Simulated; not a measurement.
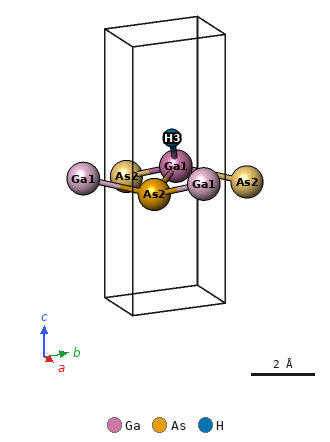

*The input geometry (ball-and-stick view of the cell of the calculation, with the vacuum cut short, seen slightly off an axis; neighbours outside the cell are drawn fainter; atoms are numbered from 1 in the order of the input).*

**Geometry relaxation of GaAsH**

System: GaAsH (slab, 3 atoms in the cell).
Method: DFT PBE+D3(BJ), scalar-relativistic, plane waves, PAW, PAW set soft_1.

The run did not end well. The input holds or restrains some coordinates. Figures and captions count atoms from 1; the log counts them from 0 in places.

Output
```
Engine: dft, aarch64-unknown-linux-gnu
Pseudopotentials: kind: paw
Pseudopotential: Ga, paw, valence charge 13, recommended cutoff 420 eV (normal), [file]
Pseudopotential: As, paw, valence charge 15, recommended cutoff 420 eV (normal), [file]
Pseudopotential: H, paw, valence charge 1, recommended cutoff 420 eV (normal), [file]
Functional definition: PBE
  parameter kappa = 0.804
  parameter beta = 0.06672455060314922
  exchange = pbe_x(kappa = kappa, mu = beta*pi^2/3)
  correlation = pbe_c(beta = beta)
Crystal: 3 atoms, lattice volume = 225.616 Å³
Basis set: ecut = 420 eV, 4421 PW (Γ), exchange–correlation on 54×54×216 points (8 copies of the dense FFT grid, shifted against one another)
Bands: 19, of which v1, the nominal top of the filled ones, is band 15 counted from 1 (14 counted from 0)
Symmetry: 1 space group operations
k-points: 41 of 81 (time reversal used)
Non-local potential: Ga, projectors of the file, l = 0: 2, l = 1: 2, l = 2: 3, l = 3: 1
Non-local potential: As, projectors of the file, l = 0: 2, l = 1: 2, l = 2: 3, l = 3: 1
Non-local potential: H, projectors of the file, l = 0: 2, l = 1: 1
PAW form: soft (Blöchl's): semilocal exchange-correlation on the pseudo side does not see the compensation charge
PAW one-centre angular grid: Ga, 590 points (default); XC on 64 Gauss nodes
PAW one-centre angular grid: As, 590 points (default); XC on 64 Gauss nodes
PAW one-centre angular grid: H, 110 points (default); XC on 64 Gauss nodes
Initial density: superposition of atomic densities (neutral atoms: chi_scale 0, normalization atom)
Starting moments: Σ|m| = 1 μB on 1 of 3 sites
Initial wavefunctions: pseudopotential atomic-orbital guess
Functional: x = pbe(κ = 0.804, μ = 0.2195149727645171), c = pbe(β = 0.06672455060314922)
iter 1 solved again at ethr=3.01e-3 eV; its pass at ethr=3.10e-3 eV (dr2=8.73e-1 eV) is discarded
SCF iter   1: F=—  HF=-8653.500172 eV  |F-HF|=—  |Δ(HF+E_count)|=         —  Δρ=1.53e-2 (↑9.85e-3 ↓1.53e-2)  dr2=8.75e-1  dr2_m=1.41e-1  M=0.494 μB ∫|m|=0.538 μB  β_m=0.30  ethr=3.01e-3  p=-0.000 e·Å  D=-2.42e-6 V/Å  ΔV_dip=0.00 eV  dr2_dipole=8.37e-4  V_vac-E_F(+/−)=5.38/5.38 eV  ⟨swp⟩=1.0  Hψ=11334  notcnv=0
efield: sawtooth ramp at fractional position 0.7804 (placed from the atoms, in the widest stretch of the axis that holds none; the zero of the levels goes with the place), width 0.0400; the density the first Hamiltonian is built on has a dipole p = -0.000 e·Å; the dipole correction subtracts the counter field D = -2.42e-6 V/Å, which shifts the + side's vacuum level by +0.00 eV against the − side's; the planar-averaged density in the ramp window peaks in size at 3.2e-6 e/Å³
preconditioner: auto → LDOS  [metal: Δε(μ)=0.027 eV  Ē_g=14.299 eV  σ=0.050 eV  W_gap=0.29  n_scr=26 (ndim 8)  ℏωp=10.8 eV  f_vac=0.688  D(μ)=1.72/eV (n_scr^D=6)]
spin=Collinear: LDOS preconditioning applied to the charge; magnetization (m = ρ↑ − ρ↓) channel mixes plain (no charge-response kernel on spin).
SCF iter   2: F=—  HF=-8653.751811 eV  |F-HF|=—  |Δ(HF+E_count)|=   2.52e-1  Δρ=1.35e-2 (↑6.89e-3 ↓1.35e-2)  dr2=5.38e-1  dr2_m=1.07e-1  M=0.391 μB ∫|m|=0.426 μB  β_m=0.30  ethr=3.01e-3  p=0.013 e·Å  D=1.03e-2 V/Å  ΔV_dip=-0.17 eV  dr2_dipole=2.31e-3  V_vac-E_F(+/−)=5.07/5.24 eV  ⟨swp⟩=2.6  Hψ=2237  notcnv=0  defer=2  κ⁻¹=1.0e0(r=1)
SCF iter   3: F=—  HF=-8653.824997 eV  |F-HF|=—  |Δ(HF+E_count)|=   7.32e-2  Δρ=9.93e-3 (↑4.13e-3 ↓9.93e-3)  dr2=1.93e-1  dr2_m=7.59e-2  M=0.318 μB ∫|m|=0.347 μB  β_m=0.30  ethr=1.86e-3  p=0.025 e·Å  D=2.04e-2 V/Å  ΔV_dip=-0.33 eV  dr2_dipole=6.50e-3  V_vac-E_F(+/−)=4.57/4.90 eV  ⟨swp⟩=2.8  Hψ=2471  notcnv=0  defer=16  κ⁻¹=9.2e-2(r=2)
SCF iter   4: F=—  HF=-8653.876508 eV  |F-HF|=—  |Δ(HF+E_count)|=   5.15e-2  Δρ=6.62e-3 (↑3.84e-3 ↓6.62e-3)  dr2=4.38e-2  dr2_m=5.26e-2  M=0.264 μB ∫|m|=0.288 μB  β_m=0.30  ethr=6.66e-4  p=0.027 e·Å  D=2.17e-2 V/Å  ΔV_dip=-0.35 eV  dr2_dipole=4.50e-3  V_vac-E_F(+/−)=4.16/4.51 eV  ⟨swp⟩=2.8  Hψ=2463  notcnv=0  defer=24  κ⁻¹=6.2e-3(r=3)
SCF iter   5: F=—  HF=-8653.922532 eV  |F-HF|=—  |Δ(HF+E_count)|=   4.60e-2  Δρ=5.20e-3 (↑3.24e-3 ↓5.20e-3)  dr2=2.59e-2  dr2_m=3.45e-2  M=0.220 μB ∫|m|=0.241 μB  β_m=0.30  ethr=1.51e-4  p=0.023 e·Å  D=1.85e-2 V/Å  ΔV_dip=-0.30 eV  dr2_dipole=3.22e-3  V_vac-E_F(+/−)=4.10/4.40 eV  ⟨swp⟩=2.3  Hψ=2260  notcnv=0  defer=24  κ⁻¹=1.3e-3(r=4)
SCF iter   6: F=—  HF=-8653.950195 eV  |F-HF|=—  |Δ(HF+E_count)|=   2.77e-2  Δρ=3.71e-3 (↑3.05e-3 ↓3.71e-3)  dr2=4.04e-3  dr2_m=2.32e-2  M=0.176 μB ∫|m|=0.195 μB  β_m=0.30  ethr=8.93e-5  p=0.011 e·Å  D=8.91e-3 V/Å  ΔV_dip=-0.14 eV  dr2_dipole=4.66e-4  V_vac-E_F(+/−)=4.10/4.25 eV  ⟨swp⟩=2.9  Hψ=2407  notcnv=0  defer=25  κ⁻¹=6.7e-5(r=5)
SCF iter   7: F=—  HF=-8653.967002 eV  |F-HF|=—  |Δ(HF+E_count)|=   1.68e-2  Δρ=2.82e-3 (↑2.68e-3 ↓2.82e-3)  dr2=1.14e-3  dr2_m=1.55e-2  M=0.141 μB ∫|m|=0.159 μB  β_m=0.30  ethr=1.39e-5  p=0.008 e·Å  D=6.20e-3 V/Å  ΔV_dip=-0.10 eV  dr2_dipole=1.64e-4  V_vac-E_F(+/−)=4.09/4.19 eV  ⟨swp⟩=2.0  Hψ=2379  notcnv=0  defer=27  κ⁻¹=4.1e-5(r=6)
SCF iter   8: F=—  HF=-8653.978062 eV  |F-HF|=—  |Δ(HF+E_count)|=   1.11e-2  Δρ=2.27e-3 (↑2.14e-3 ↓2.27e-3)  dr2=4.29e-4  dr2_m=1.00e-2  M=0.120 μB ∫|m|=0.136 μB  β_m=0.30  ethr=3.92e-6  p=0.005 e·Å  D=3.73e-3 V/Å  ΔV_dip=-0.06 eV  dr2_dipole=5.18e-5  V_vac-E_F(+/−)=4.13/4.19 eV  ⟨swp⟩=2.0  Hψ=2264  notcnv=0  defer=28  κ⁻¹=3.8e-5(r=7)
SCF iter   9: F=—  HF=-8653.984995 eV  |F-HF|=—  |Δ(HF+E_count)|=   6.93e-3  Δρ=1.76e-3 (↑1.71e-3 ↓1.76e-3)  dr2=3.30e-5  dr2_m=6.22e-3  M=0.113 μB ∫|m|=0.126 μB  β_m=0.61  ethr=1.48e-6  p=0.002 e·Å  D=1.80e-3 V/Å  ΔV_dip=-0.03 eV  dr2_dipole=2.35e-6  V_vac-E_F(+/−)=4.17/4.19 eV  ⟨swp⟩=2.1  Hψ=2329  notcnv=0  defer=28
Mixer restart at iter 9: flushing history
spin-set hold released at iteration 9 (site moments contracting): the magnetisation degrees of freedom join the quasi-Newton model from the next iteration; the mixer history was flushed
SCF iter  10: F=—  HF=-8653.992359 eV  |F-HF|=—  |Δ(HF+E_count)|=   7.36e-3  Δρ=1.01e-3 (↑9.37e-4 ↓1.01e-3)  dr2=5.07e-5  dr2_m=1.96e-3  M=0.107 μB ∫|m|=0.115 μB  β_m=0.49  ethr=5.39e-8  p=0.002 e·Å  D=1.77e-3 V/Å  ΔV_dip=-0.03 eV  dr2_dipole=5.91e-6  V_vac-E_F(+/−)=4.18/4.21 eV  ⟨swp⟩=12.8  Hψ=9597  notcnv=0
density mixer auto → msr1: a metal under ldos (density of states about μ 0.64 of a free-electron gas's, 26 screened modes)
SCF iter  11: F=—  HF=-8653.996068 eV  |F-HF|=—  |Δ(HF+E_count)|=   3.71e-3  Δρ=1.23e-4 (↑1.21e-4 ↓1.23e-4)  dr2=1.78e-5  dr2_m=2.94e-5  M=0.084 μB ∫|m|=0.087 μB  β_m=0.64  ethr=1.14e-7  p=0.002 e·Å  D=1.44e-3 V/Å  ΔV_dip=-0.02 eV  dr2_dipole=2.76e-6  V_vac-E_F(+/−)=4.20/4.22 eV  ⟨swp⟩=3.9  Hψ=3682  notcnv=0  defer=1
SCF iter  12: F=—  HF=-8653.996267 eV  |F-HF|=—  |Δ(HF+E_count)|=   1.99e-4  Δρ=5.77e-5 (↑5.77e-5 ↓4.85e-5)  dr2=4.46e-6  dr2_m=5.48e-6  M=0.076 μB ∫|m|=0.080 μB  β_m=0.82  ethr=5.39e-8  p=0.002 e·Å  D=1.23e-3 V/Å  ΔV_dip=-0.02 eV  dr2_dipole=6.02e-7  V_vac-E_F(+/−)=4.20/4.22 eV  ⟨swp⟩=9.9  Hψ=7474  notcnv=0
SCF iter  13: F=—  HF=-8653.996301 eV  |F-HF|=—  |Δ(HF+E_count)|=   3.34e-5  Δρ=3.16e-5 (↑3.16e-5 ↓3.05e-5)  dr2=1.46e-6  dr2_m=1.59e-6  M=0.072 μB ∫|m|=0.074 μB  β_m=0.74  ethr=1.54e-8  p=0.001 e·Å  D=1.09e-3 V/Å  ΔV_dip=-0.02 eV  dr2_dipole=9.25e-8  V_vac-E_F(+/−)=4.20/4.22 eV  ⟨swp⟩=7.4  Hψ=7041  notcnv=0
SCF iter  14: F=—  HF=-8653.996304 eV  |F-HF|=—  |Δ(HF+E_count)|=   3.48e-6  Δρ=2.55e-5 (↑2.55e-5 ↓2.46e-5)  dr2=2.94e-7  dr2_m=1.25e-6  M=0.070 μB ∫|m|=0.072 μB  β_m=0.87  ethr=5.05e-9  p=0.001 e·Å  D=1.06e-3 V/Å  ΔV_dip=-0.02 eV  dr2_dipole=2.54e-8  V_vac-E_F(+/−)=4.20/4.22 eV  ⟨swp⟩=6.6  Hψ=6253  notcnv=0
SCF iter  15: F=—  HF=-8653.996312 eV  |F-HF|=—  |Δ(HF+E_count)|=   7.42e-6  Δρ=1.85e-5 (↑1.82e-5 ↓1.85e-5)  dr2=8.66e-8  dr2_m=6.76e-7  M=0.066 μB ∫|m|=0.068 μB  β_m=0.93  ethr=1.02e-9  p=0.001 e·Å  D=1.00e-3 V/Å  ΔV_dip=-0.02 eV  dr2_dipole=2.87e-9  V_vac-E_F(+/−)=4.20/4.22 eV  ⟨swp⟩=6.4  Hψ=6267  notcnv=0
SCF iter  16: F=—  HF=-8653.996315 eV  |F-HF|=—  |Δ(HF+E_count)|=   3.86e-6  Δρ=1.42e-5 (↑1.36e-5 ↓1.42e-5)  dr2=1.12e-7  dr2_m=3.85e-7  M=0.063 μB ∫|m|=0.065 μB  β_m=0.97  ethr=2.99e-10  p=0.001 e·Å  D=9.86e-4 V/Å  ΔV_dip=-0.02 eV  dr2_dipole=6.27e-9  V_vac-E_F(+/−)=4.20/4.22 eV  ⟨swp⟩=5.0  Hψ=5639  notcnv=0
SCF iter  17: F=—  HF=-8653.996319 eV  |F-HF|=—  |Δ(HF+E_count)|=   3.42e-6  Δρ=9.08e-6 (↑8.77e-6 ↓9.08e-6)  dr2=6.67e-8  dr2_m=1.56e-7  M=0.060 μB ∫|m|=0.062 μB  β_m=0.98  ethr=2.99e-10  p=0.001 e·Å  D=9.81e-4 V/Å  ΔV_dip=-0.02 eV  dr2_dipole=8.69e-9  V_vac-E_F(+/−)=4.20/4.22 eV  ⟨swp⟩=5.9  Hψ=6045  notcnv=0
SCF iter  18: F=—  HF=-8653.996322 eV  |F-HF|=—  |Δ(HF+E_count)|=   2.71e-6  Δρ=2.86e-6 (↑2.65e-6 ↓2.86e-6)  dr2=2.48e-8  dr2_m=1.39e-8  M=0.054 μB ∫|m|=0.055 μB  β_m=0.84  ethr=2.30e-10  p=0.001 e·Å  D=9.93e-4 V/Å  ΔV_dip=-0.02 eV  dr2_dipole=3.46e-9  V_vac-E_F(+/−)=4.20/4.22 eV  ⟨swp⟩=6.1  Hψ=6370  notcnv=0
SCF iter  19: F=-8653.996322 eV  HF=-8653.996322 eV  |F-HF|=1.05e-8  |Δ(HF+E_count)|=   2.50e-7  Δρ=1.44e-6 (↑1.27e-6 ↓1.44e-6)  dr2=1.04e-9  dr2_m=3.56e-9  M=0.052 μB ∫|m|=0.053 μB  ethr=8.56e-11  p=0.001 e·Å  D=1.00e-3 V/Å  ΔV_dip=-0.02 eV  dr2_dipole=3.24e-11  V_vac-E_F(+/−)=4.20/4.22 eV  ⟨swp⟩=4.2  Hψ=5671  notcnv=0
SCF 1 converged in 19 iterations: F = -8653.996322 eV  dr2 = 1.04e-9
  greatest PAW one-centre occupation: 0.999 electrons in one spin orbital (limit 2), on the As atom at site 1 (counted from 0), in its partial waves of l = 2
relax step   1: F+E_penalty+E_count = -8653.99632184 eV  Δ(F+E_penalty+E_count) = +0.000e0 eV  max|allowed force component| = 6.769e-1 eV/Å  Δτ_max = 0.0000 Å  (19 SCF iters, dr2 threshold 1.56e-5 eV, accepted)
Initial density: handed on by an earlier stage of this run
Starting moments: Σ|m| = 1 μB on 1 of 3 sites; this step starts from the density that it was given
Initial wavefunctions: those handed on with the density
iter 1 solved again at ethr=1.93e-5 eV; its pass at ethr=3.10e-3 eV (dr2=5.59e-3 eV) is discarded
SCF iter   1: F=—  HF=-8654.003454 eV  |F-HF|=—  |Δ(HF+E_count)|=         —  Δρ=3.04e-3 (↑1.49e-3 ↓3.04e-3)  dr2=5.70e-3  dr2_m=9.87e-3  M=0.080 μB ∫|m|=0.099 μB  β_m=0.54  ethr=1.93e-5  p=0.001 e·Å  D=1.00e-3 V/Å  ΔV_dip=-0.02 eV  dr2_dipole=1.58e-4  V_vac-E_F(+/−)=4.24/4.26 eV  ⟨swp⟩=2.0  Hψ=5832  notcnv=0  defer=27
efield: sawtooth ramp at fractional position 0.7804 (handed on by an earlier solve), width 0.0400; the density the first Hamiltonian is built on has a dipole p = 0.001 e·Å; the dipole correction subtracts the counter field D = 1.00e-3 V/Å, which shifts the + side's vacuum level by -0.02 eV against the − side's; the planar-averaged density in the ramp window peaks in size at 4.6e-6 e/Å³
preconditioner: auto → LDOS  [metal: Δε(μ)=0.025 eV  Ē_g=14.307 eV  σ=0.050 eV  W_gap=0.27  n_scr=26 (ndim 8)  ℏωp=10.8 eV  f_vac=0.711  D(μ)=1.45/eV (n_scr^D=4)]
spin=Collinear: LDOS preconditioning applied to the charge; magnetization (m = ρ↑ − ρ↓) channel mixes plain (no charge-response kernel on spin).
SCF iter   2: F=—  HF=-8654.022043 eV  |F-HF|=—  |Δ(HF+E_count)|=   1.86e-2  Δρ=1.80e-3 (↑7.42e-4 ↓1.80e-3)  dr2=2.92e-3  dr2_m=2.96e-3  M=0.079 μB ∫|m|=0.090 μB  β_m=0.50  ethr=1.93e-5  p=-0.000 e·Å  D=-1.31e-5 V/Å  ΔV_dip=0.00 eV  dr2_dipole=1.49e-4  V_vac-E_F(+/−)=4.25/4.25 eV  ⟨swp⟩=2.0  Hψ=2229  notcnv=0  defer=27
density mixer auto → msr1: a metal under ldos (density of states about μ 0.66 of a free-electron gas's, 26 screened modes)
SCF iter   3: F=—  HF=-8654.029983 eV  |F-HF|=—  |Δ(HF+E_count)|=   7.94e-3  Δρ=2.86e-4 (↑2.00e-4 ↓2.86e-4)  dr2=4.06e-4  dr2_m=5.05e-5  M=0.076 μB ∫|m|=0.079 μB  β_m=0.75  ethr=1.01e-5  p=-0.003 e·Å  D=-2.26e-3 V/Å  ΔV_dip=0.04 eV  dr2_dipole=4.70e-5  V_vac-E_F(+/−)=4.28/4.25 eV  ⟨swp⟩=2.2  Hψ=2467  notcnv=0  defer=27
SCF iter   4: F=—  HF=-8654.030120 eV  |F-HF|=—  |Δ(HF+E_count)|=   1.37e-4  Δρ=1.07e-4 (↑4.80e-5 ↓1.07e-4)  dr2=7.10e-5  dr2_m=3.98e-6  M=0.072 μB ∫|m|=0.075 μB  β_m=0.72  ethr=1.40e-6  p=-0.004 e·Å  D=-3.51e-3 V/Å  ΔV_dip=0.06 eV  dr2_dipole=9.29e-6  V_vac-E_F(+/−)=4.30/4.24 eV  ⟨swp⟩=2.0  Hψ=1901  notcnv=0  defer=27
iter 5 did not close the SCF: its close was put off for a magnetic moment that had not settled (scf_convergence_deferred on its scf_iter line)
SCF iter   5: F=-8654.030110 eV  HF=-8654.030119 eV  |F-HF|=9.63e-6  |Δ(HF+E_count)|=   1.18e-6  Δρ=5.47e-5 (↑3.68e-5 ↓5.47e-5)  dr2=1.94e-5  dr2_m=1.24e-6  M=0.071 μB ∫|m|=0.073 μB  β_m=0.85  ethr=9.87e-8  p=-0.005 e·Å  D=-3.93e-3 V/Å  ΔV_dip=0.06 eV  dr2_dipole=2.35e-6  V_vac-E_F(+/−)=4.30/4.24 eV  ⟨swp⟩=10.1  Hψ=7853  notcnv=0
iter 6 did not close the SCF: its close was put off for a magnetic moment that had not settled (scf_convergence_deferred on its scf_iter line)
SCF iter   6: F=-8654.030120 eV  HF=-8654.030124 eV  |F-HF|=4.62e-6  |Δ(HF+E_count)|=   5.17e-6  Δρ=2.55e-5 (↑2.55e-5 ↓2.55e-5)  dr2=3.94e-6  dr2_m=3.45e-7  M=0.069 μB ∫|m|=0.071 μB  β_m=0.76  ethr=6.70e-8  p=-0.005 e·Å  D=-4.22e-3 V/Å  ΔV_dip=0.07 eV  dr2_dipole=3.25e-7  V_vac-E_F(+/−)=4.31/4.24 eV  ⟨swp⟩=4.9  Hψ=6718  notcnv=0
iter 7 did not close the SCF: its close was put off for a magnetic moment that had not settled (scf_convergence_deferred on its scf_iter line)
SCF iter   7: F=-8654.030125 eV  HF=-8654.030125 eV  |F-HF|=3.08e-7  |Δ(HF+E_count)|=   4.05e-7  Δρ=1.19e-5 (↑1.19e-5 ↓1.01e-5)  dr2=4.22e-7  dr2_m=2.01e-7  M=0.067 μB ∫|m|=0.070 μB  β_m=0.88  ethr=1.36e-8  p=-0.005 e·Å  D=-4.34e-3 V/Å  ΔV_dip=0.07 eV  dr2_dipole=3.17e-8  V_vac-E_F(+/−)=4.31/4.24 eV  ⟨swp⟩=4.4  Hψ=6085  notcnv=0
iter 8 did not close the SCF: its close was put off for a magnetic moment that had not settled (scf_convergence_deferred on its scf_iter line)
SCF iter   8: F=-8654.030126 eV  HF=-8654.030126 eV  |F-HF|=3.63e-7  |Δ(HF+E_count)|=   1.06e-6  Δρ=8.52e-6 (↑8.52e-6 ↓7.63e-6)  dr2=7.52e-8  dr2_m=1.21e-7  M=0.066 μB ∫|m|=0.068 μB  β_m=0.94  ethr=1.45e-9  p=-0.005 e·Å  D=-4.37e-3 V/Å  ΔV_dip=0.07 eV  dr2_dipole=8.89e-11  V_vac-E_F(+/−)=4.31/4.24 eV  ⟨swp⟩=2.5  Hψ=5645  notcnv=0
iter 9 did not close the SCF: its close was put off for a magnetic moment that had not settled (scf_convergence_deferred on its scf_iter line)
SCF iter   9: F=-8654.030127 eV  HF=-8654.030127 eV  |F-HF|=1.61e-7  |Δ(HF+E_count)|=   1.08e-6  Δρ=5.56e-6 (↑5.56e-6 ↓5.40e-6)  dr2=1.97e-8  dr2_m=5.78e-8  M=0.064 μB ∫|m|=0.067 μB  β_m=0.97  ethr=2.59e-10  p=-0.005 e·Å  D=-4.38e-3 V/Å  ΔV_dip=0.07 eV  dr2_dipole=3.28e-10  V_vac-E_F(+/−)=4.31/4.24 eV  ⟨swp⟩=2.5  Hψ=5767  notcnv=0
iter 10 did not close the SCF: its close was put off for a magnetic moment that had not settled (scf_convergence_deferred on its scf_iter line)
SCF iter  10: F=-8654.030127 eV  HF=-8654.030127 eV  |F-HF|=8.86e-8  |Δ(HF+E_count)|=   3.53e-7  Δρ=4.45e-6 (↑4.43e-6 ↓4.45e-6)  dr2=7.27e-9  dr2_m=4.00e-8  M=0.064 μB ∫|m|=0.066 μB  β_m=0.99  ethr=6.78e-11  p=-0.005 e·Å  D=-4.38e-3 V/Å  ΔV_dip=0.07 eV  dr2_dipole=4.38e-10  V_vac-E_F(+/−)=4.31/4.24 eV  ⟨swp⟩=2.1  Hψ=5478  notcnv=0
```

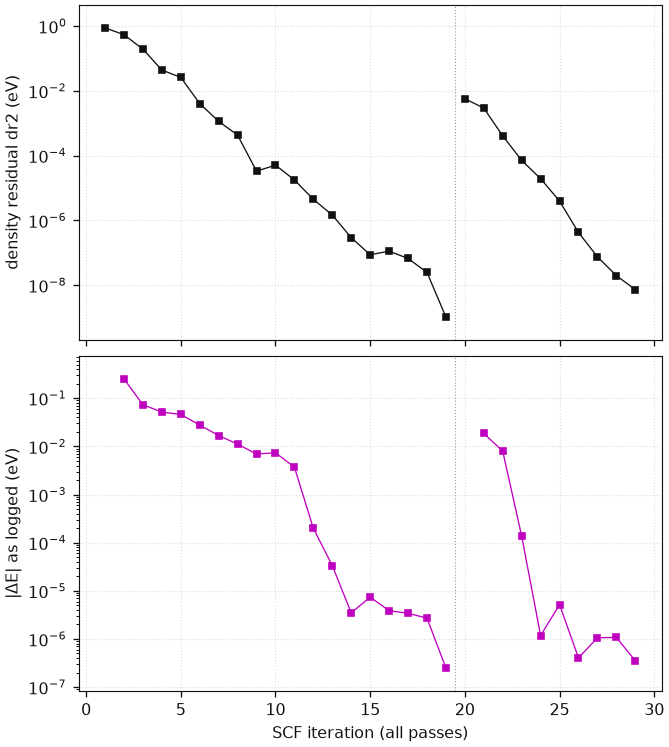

*Convergence of the self-consistent field: density residual dr2 and size of the energy change against the SCF iteration. Dotted lines part the SCF passes that the log prints in full.*

This output came from the following input.

Input
```yaml
crystal:
  lattice:
    - [4.0241507464, 0.0, 0.0]
    - [-2.0120753732, 3.4850167751, 0.0]
    - [0.0, 0.0, 16.0876032305]
  atoms:
    - { symbol: Ga, position: [0.3333333333, 0.6666666667, 0.2851638721] }
    - { symbol: As, position: [0.6666666667, 0.3333333333, 0.2486386532] }
    - { symbol: H, position: [0.5555555556, 1.5555555556, 0.3522587866], spin: 1.0 }
basis:
  ecutwfc: 420
kpoints:
  mp_grid: { grid: [9, 9, 1] }
hamiltonian:
  xc: pbe
  pseudopotentials: { kind: paw, paw: { folder: soft_1 } }
  dispersion: d3bj
scf:
  occupations: { method: gaussian, width: 0.05 }
output:
  forces: true
  eigenvalues: true
  populations: true
magnetization:
  spin_polarized: true
relax:
  adjacent_minimum: "off"
  f_tol: 0.025
  max_steps: 16
  constraints: [{ sites: [0, 1] }, { sites: [2], fix: xy }]
efield:
  axis: 3
  dipole_correction: true
  ramp_width: 0.04
```

Run as:
```bash
dft run input.yaml --threads 1 --pin off --max-ram 3072MiB --backend cpu --events-out ev --progress --plain --runs-dir out
```

Outcome

| quantity | value |
| --- | --- |
| outcome | stopped at the time limit |
| hardware | 1 thread of Arm Neoverse N1, 98 GiB of memory available, shared host |
| wall time | 4.6 min |
| peak memory | 0.61 GiB |

The run was cut off by its time limit, so the output is incomplete.
